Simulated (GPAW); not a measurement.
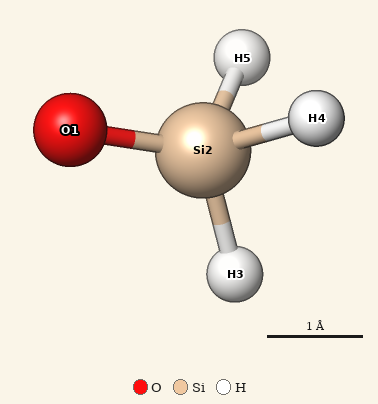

Figure 1. The starting structure (ball-and-stick view, seen at a tilt; atoms are numbered from 1 in the order of the input).

**Geometry relaxation, with input and output: SiH3O (charge −1) (part 1 of 4)**

SiH3O, charge −1, SMILES [O-][SiH3], computed with revPBE/real-space grid, scalar-relativistic datasets (GPAW 26.7.0).

The atoms were displaced at random from an optimised geometry.

Input file (H3OSi.py):
```python
import numpy as np
from ase import Atoms
from ase.io import write
from ase.optimize import GPMin
from ase.units import Bohr
from gpaw import GPAW
from gpaw.utilities.adjust_cell import adjust_cell

positions_bohr = np.array(
              [[ -2.763670,   0.591741,   1.298083],
               [ -0.250776,   0.068984,  -0.038823],
               [ -0.301591,  -0.494301,  -2.685250],
               [  1.343743,  -2.170324,   1.109333],
               [  1.788677,   2.105166,   0.285668]])
mol = Atoms("OSiHHH", positions=positions_bohr * Bohr)
adjust_cell(mol, 5.0, h=0.18)

calc = GPAW(mode="fd",
            symmetry="off",
            h=0.18,
            xc="revPBE",
            maxiter=100,
            charge=-1,
            txt="-")
mol.calc = calc

opt = GPMin(mol, trajectory="H3OSi.traj")
converged = opt.run(fmax=0.02, steps=40)
print("Converged:", converged)
print(f"Final energy = {mol.get_potential_energy():.5f} eV")
print(f"r(Si1-O0): {mol.get_distance(1, 0):.4f} Ang")
print(f"r(H2-Si1)               {mol.get_distance(2, 1):.4f} Ang")
write("relaxed.xyz", mol)
```

Run on 1 thread of Arm Neoverse V1, 24 GiB of memory available, shared host.

Launched with:
```bash
OMP_NUM_THREADS=1 python H3OSi.py
```

The program's output:
```
__  _  _
 | _ |_)|_||  |
 |__||  | ||/\| - 26.7.0

units:  Angstrom and eV
cores:  1
OpenMP: False

Versions:
  Python: 3.12.14
  ASE:    3.29.0
  Numpy:  2.5.5
  Scipy:  1.18.1
  Libxc:  7.0.0

        _gpaw.cpython-312-aarch64-linux-gnu.so

Input parameters:
  mode=FD(),
  charge=-1,
  h=0.18,
  maxiter=100,
  symmetry=Symmetry(point_group=False, time_reversal=False),
  xc=XC(name='revPBE')

Diagonalizing LCAO Hamiltonian
Converting LCAO to fd mode
         .-------------------------------.
        /|                               |
       / |                               |
      /  |                               |
     /   |                               |
    /    |                               |
   /     |                               |
  /      |                               |
 *       |                               |
 |       |                               |
 |       |        O      H               |
 |       |           SiH                 |
 |       |                               |
 |       |           H                   |
 |       |                               |
 |       .-------------------------------.
 |      /                               /
 |     /                               /
 |    /                               /
 |   /                               /
 |  /                               /
 | /                               /
 |/                               /
 *-------------------------------*

Atoms  # Å, Bohr magnetons
|   | symbol |        x |        y |        z |    initial magnetic moments |
|---|--------|----------|----------|----------|-----------------------------|
| 0 |      O | 5.275501 | 6.810376 | 7.173945 | ( 0.0000,  0.0000,  0.0000) |
| 1 |     Si | 6.605267 | 6.533745 | 6.466484 | ( 0.0000,  0.0000,  0.0000) |
| 2 |      H | 6.578377 | 6.235667 | 5.066055 | ( 0.0000,  0.0000,  0.0000) |
| 3 |      H | 7.449050 | 5.348754 | 7.074062 | ( 0.0000,  0.0000,  0.0000) |
| 4 |      H | 7.684499 | 7.611246 | 6.638198 | ( 0.0000,  0.0000,  0.0000) |

Unit cell  # Å
| periodic |         x |         y |         z |   lengths |    angles |
|----------|-----------|-----------|-----------|-----------|-----------|
|       no | 12.960000 |  0.000000 |  0.000000 | 12.960000 | 90.000000 |
|       no |  0.000000 | 12.960000 |  0.000000 | 12.960000 | 90.000000 |
|       no |  0.000000 |  0.000000 | 12.240000 | 12.240000 | 90.000000 |

Number of symmetries: 1
Symmetry operations  # r_c * U_cc + t_c -> r_c
|   | kind |            matrix            |
|---|------|------------------------------|
| 0 |  E   |  1, 0, 0,  0, 1, 0,  0, 0, 1 |

BZ-sampling:
  Number of BZ points: 1
  Number of IBZ points: 1

  Monkhorst-Pack size: [1, 1, 1]
  Monkhorst-Pack shift: [0, 0, 0]

K-points  # in reciprocal-cell coordinates
|   |                                coordinates |     weight |
|---|--------------------------------------------|------------|
| 0 | (  0.00000000,   0.00000000,   0.00000000) | 1.00000000 |

Uniform wave function grid shape: (np.int64(71), np.int64(71), np.int64(67))
Spin-components: 1 (collinear spins)
Bands:           11
Projectors:      19
Spin-degeneracy: 2
Datatype:        float64

  Storage: CPU
  Wave functions: 29_721_736 bytes (29_721_736 per core)

Parallelization:
  kpt:    1
  domain: 1
  band:   1

Density:
  Valence electrons: 13.0
  Components: 1
  Grid points: [72 72 68]
  Charge: -1.0  # |e|

Potential:
  Grid points: [72 72 68]

species:
  O:
    name:    Oxygen
    Z:       8.0
    valence: 6
    core:    2
    charge:  0.0  # [|e|]
    file:    O.revPBE.gz
    compensation charges:
      type: gauss
      rc: 0.21  # [Å]
      lmax: 2
    cutoffs:
      filter: 1.17  # [Å]
      core: 0.83  # [Å]
    projectors
    | kind |    occ | energy [eV] | rcut [Å] |
    |------|--------|-------------|----------|
    |   2s |  2.000 |     -23.998 |    0.688 |
    |   2p |  4.000 |      -8.969 |    0.598 |
    |    s |        |       3.214 |    0.688 |
    |    p |        |      18.243 |    0.598 |
    |    d |        |       0.000 |    0.619 |

    Using partial waves for O as LCAO basis

  Si:
    name:    Silicon
    Z:       14.0
    valence: 4
    core:    10
    charge:  0.0  # [|e|]
    file:    Si.revPBE.gz
    compensation charges:
      type: gauss
      rc: 0.33  # [Å]
      lmax: 2
    cutoffs:
      filter: 1.86  # [Å]
      core: 2.06  # [Å]
    projectors
    | kind |    occ | energy [eV] | rcut [Å] |
    |------|--------|-------------|----------|
    |   3s |  2.000 |     -10.782 |    1.058 |
    |   3p |  2.000 |      -4.060 |    1.058 |
    |    s |        |      16.430 |    1.058 |
    |    p |        |      23.151 |    1.058 |
    |    d |        |       0.000 |    1.058 |

    Using partial waves for Si as LCAO basis

  H:
    name:    Hydrogen
    Z:       1.0
    valence: 1
    core:    0
    charge:  0.0  # [|e|]
    file:    H.revPBE.gz
    compensation charges:
      type: gauss
      rc: 0.15  # [Å]
      lmax: 2
    cutoffs:
      filter: 0.85  # [Å]
      core: 0.53  # [Å]
    projectors
    | kind |    occ | energy [eV] | rcut [Å] |
    |------|--------|-------------|----------|
    |   1s |  1.000 |      -6.547 |    0.476 |
    |    s |        |      20.664 |    0.476 |
    |    p |        |       0.000 |    0.476 |

    Using partial waves for H as LCAO basis

Reference energy: -9969.234544  # eV

eigensolver:
  PPCG
  Converge bands: occupied
  niter=2

density mixing:
  MSR1-Mixer
  Pratt-step length: 0.05
  Maximum mixing coefficient: 0.75
  Old densities: 10
  SVD Regularization: 0.005
  Good broyden scale: 1.0
  Trust region scale: 1.0
  Backstep threshold: 4.0
  History deletion threshold: 6.0
  Fourier metric: weight=20.0, sigma=0.015

occupation numbers:
  # Zero width

FastPoissonSolver using
    Stencil: 6*3+1=19 point O(h^6) finite-difference Laplacian
    FFT axes: []
    FST axes: [np.int64(2), np.int64(0), np.int64(1)]

xc functional:
  name: revPBE with 2 nearest neighbor stencil
interpolation: tri-quintic # 5. degree polynomial

Initialization done in: 3.511 s

convergence criteria:
- Maximum [total energy] change in last 3 cyles: 0.0005 eV / valence electron
- Maximum integral of absolute [dens]ity change: 0.0001 electrons / valence electron
- Maximum integral of absolute [eigenst]ate change: 4e-08 eV^2 / valence electron
maximum number of iterations: 100

SCF iterations
|iter     |     time |      energy | eigst |  dens |
|---------|----------|-------------|-------|-------|
|iter:   1| 00:00:04 |  -24.568550 | +1.09 |       |
|iter:   2| 00:00:06 |  -24.271976 | -0.07 | -0.70 |
|iter:   3| 00:00:07 |  -23.335127 | +0.56 | -0.73 |
|iter:   4| 00:00:09 |  -23.338961 | +0.10 | -1.13 |
|iter:   5| 00:00:10 |  -23.335353c| -1.08 | -1.50 |
|iter:   6| 00:00:12 |  -23.337081c| -1.22 | -2.07 |
|iter:   7| 00:00:13 |  -23.336881c| -1.92 | -2.36 |
|iter:   8| 00:00:15 |  -23.336832c| -2.87 | -2.88 |
|iter:   9| 00:00:16 |  -23.336839c| -3.62 | -3.39 |
|iter:  10| 00:00:18 |  -23.336839c| -4.36 | -3.81 |
|iter:  11| 00:00:19 |  -23.336839c| -4.94 | -4.39c|
|iter:  12| 00:00:21 |  -23.336839c| -5.52 | -4.53c|
|iter:  13| 00:00:22 |  -23.336838c| -5.95 | -4.98c|
|iter:  14| 00:00:24 |  -23.336838c| -6.51 | -5.18c|
|iter:  15| 00:00:25 |  -23.336838c| -6.89 | -5.40c|
|iter:  16| 00:00:27 |  -23.336838c| -7.45c| -5.75c|

Converged in 16 steps
SCF loop duration: 23.693 s (1.481 s/step)
Energy contributions relative to reference atoms: (reference = -9969.234544)

Energy contributions:
  Kinetic:          33.768004
  Coulomb:         -30.184087
  Zero:              0.446002
  External:          0.000000
  Xc:              -27.366757
  Entropy:           0.000000
  Spinorbit:         0.000000
  ----------------------------
  Free energy:     -23.336838
  Extrapolated:    -23.336838

dipole moment: (-6.039994, -6.643588, -6.935673)  # |e|*Ang

Fermi level: 1.605
Eigenvalues  # (at kpt = [0.000, 0.000, 0.000])
| band index |      eig [eV] | occ [0-2] |
|------------|---------------|-----------|
|          0 |       -15.982 |     2.000 |
|          1 |        -6.574 |     2.000 |
|          2 |        -2.973 |     2.000 |
|          3 |        -2.429 |     2.000 |
|          4 |        -1.652 |     2.000 |
|          5 |         0.027 |     2.000 |
|          6 |         0.100 |     2.000 |
|          7 |         3.110 |     0.000 |
|          8 |         3.554 |     0.000 |
|          9 |         3.980 |     0.000 |
|         10 |         4.289 |     0.000 |

Gap: 3.010 eV
Transition (v -> c):
  (s=0, k=0, n=6, [0.00, 0.00, 0.00]) -> (s=0, k=0, n=7, [0.00, 0.00, 0.00])
No difference between direct/indirect transitions
vacuum-level: 0.000  # V

Forces  # eV/Ang
|        x |        y |        z |
|----------|----------|----------|
| -2.77531 |  0.58547 |  1.24997 |  # O    0
|  2.71411 | -0.51417 |  1.12362 |  # Si   1
|  0.04164 | -0.33129 | -1.83895 |  # H    2
| -0.13807 |  0.01549 | -0.25933 |  # H    3
|  0.15289 |  0.26285 | -0.25292 |  # H    4

Force computation time: 0.065  # s
       Step     Time          Energy          fmax
GPMin:    0 00:00:27      -23.336838        3.099603
         .-------------------------------.
        /|                               |
       / |                               |
      /  |                               |
     /   |                               |
    /    |                               |
   /     |                               |
  /      |                               |
 *       |                               |
 |       |                               |
 |       |        O      H               |
 |       |            SH                 |
 |       |                               |
 |       |           H                   |
 |       |                               |
 |       .-------------------------------.
 |      /                               /
 |     /                               /
 |    /                               /
 |   /                               /
 |  /                               /
 | /                               /
 |/                               /
 *-------------------------------*

Atoms  # Å, Bohr magnetons
|   | symbol |        x |        y |        z |    initial magnetic moments |
|---|--------|----------|----------|----------|-----------------------------|
| 0 |      O | 5.040087 | 6.860038 | 7.279973 | ( 0.0000,  0.0000,  0.0000) |
| 1 |     Si | 6.835490 | 6.490131 | 6.561795 | ( 0.0000,  0.0000,  0.0000) |
| 2 |      H | 6.581909 | 6.207566 | 4.910067 | ( 0.0000,  0.0000,  0.0000) |
| 3 |      H | 7.437339 | 5.350068 | 7.052064 | ( 0.0000,  0.0000,  0.0000) |
| 4 |      H | 7.697468 | 7.633542 | 6.616744 | ( 0.0000,  0.0000,  0.0000) |

Unit cell  # Å
| periodic |         x |         y |         z |   lengths |    angles |
|----------|-----------|-----------|-----------|-----------|-----------|
|       no | 12.960000 |  0.000000 |  0.000000 | 12.960000 | 90.000000 |
|       no |  0.000000 | 12.960000 |  0.000000 | 12.960000 | 90.000000 |
|       no |  0.000000 |  0.000000 | 12.240000 | 12.240000 | 90.000000 |

Initialization done in: 0.830 s

convergence criteria:
- Maximum [total energy] change in last 3 cyles: 0.0005 eV / valence electron
- Maximum integral of absolute [dens]ity change: 0.0001 electrons / valence electron
- Maximum integral of absolute [eigenst]ate change: 4e-08 eV^2 / valence electron
maximum number of iterations: 100

SCF iterations
|iter     |     time |      energy | eigst |  dens |
|---------|----------|-------------|-------|-------|
|iter:   1| 00:00:29 |  -29.927172 | +1.10 |       |
|iter:   2| 00:00:30 |  -29.381574 | +0.03 | -0.82 |
|iter:   3| 00:00:32 |  -24.687693 | +0.57 | -0.84 |
|iter:   4| 00:00:33 |  -23.049287 | +0.08 | -1.32 |
|iter:   5| 00:00:35 |  -22.518941 | -0.71 | -1.62 |
|iter:   6| 00:00:36 |  -21.677433 | -1.23 | -1.79 |
|iter:   7| 00:00:38 |  -21.681485 | -2.10 | -2.42 |
|iter:   8| 00:00:39 |  -21.667063 | -2.33 | -2.81 |
|iter:   9| 00:00:41 |  -21.666413 | -2.85 | -2.87 |
|iter:  10| 00:00:42 |  -21.664671c| -2.79 | -3.33 |
|iter:  11| 00:00:44 |  -21.661997c| -3.31 | -3.03 |
|iter:  12| 00:00:46 |  -21.661573c| -3.62 | -3.50 |
|iter:  13| 00:00:47 |  -21.661582c| -4.48 | -4.02c|
|iter:  14| 00:00:49 |  -21.661018c| -5.12 | -4.15c|
|iter:  15| 00:00:50 |  -21.660831c| -5.66 | -4.55c|
|iter:  16| 00:00:52 |  -21.660819c| -5.72 | -4.55c|
|iter:  17| 00:00:54 |  -21.660927c| -6.38 | -4.84c|
|iter:  18| 00:00:55 |  -21.661018c| -6.67 | -4.96c|
|iter:  19| 00:00:57 |  -21.661018c| -7.27 | -5.34c|
|iter:  20| 00:00:58 |  -21.661027c| -7.53c| -5.39c|

Converged in 20 steps
SCF loop duration: 30.531 s (1.527 s/step)
Energy contributions relative to reference atoms: (reference = -9969.234544)

Energy contributions:
  Kinetic:          16.011710
  Coulomb:         -15.620641
  Zero:              0.450272
  External:          0.000000
  Xc:              -22.502367
  Entropy:           0.000000
  Spinorbit:         0.000000
  ----------------------------
  Free energy:     -21.661027
  Extrapolated:    -21.661027

dipole moment: (-5.438439, -6.761416, -6.915385)  # |e|*Ang

Fermi level: 1.952
Eigenvalues  # (at kpt = [0.000, 0.000, 0.000])
| band index |      eig [eV] | occ [0-2] |
|------------|---------------|-----------|
|          0 |       -14.001 |     2.000 |
|          1 |        -7.786 |     2.000 |
|          2 |        -3.945 |     2.000 |
|          3 |        -2.816 |     2.000 |
|          4 |        -1.060 |     2.000 |
|          5 |         0.973 |     2.000 |
|          6 |         0.997 |     2.000 |
|          7 |         2.906 |     0.000 |
|          8 |         3.332 |     0.000 |
|          9 |         3.556 |     0.000 |
|         10 |         3.632 |     0.000 |

Gap: 1.909 eV
Transition (v -> c):
  (s=0, k=0, n=6, [0.00, 0.00, 0.00]) -> (s=0, k=0, n=7, [0.00, 0.00, 0.00])
No difference between direct/indirect transitions
vacuum-level: 0.000  # V
```

Time and hardware: the GPAW run behind this (5 atoms in its input) took 4.5 min of wall time on one thread of Arm Neoverse V1. The machine was shared with other jobs, which can slow a run.
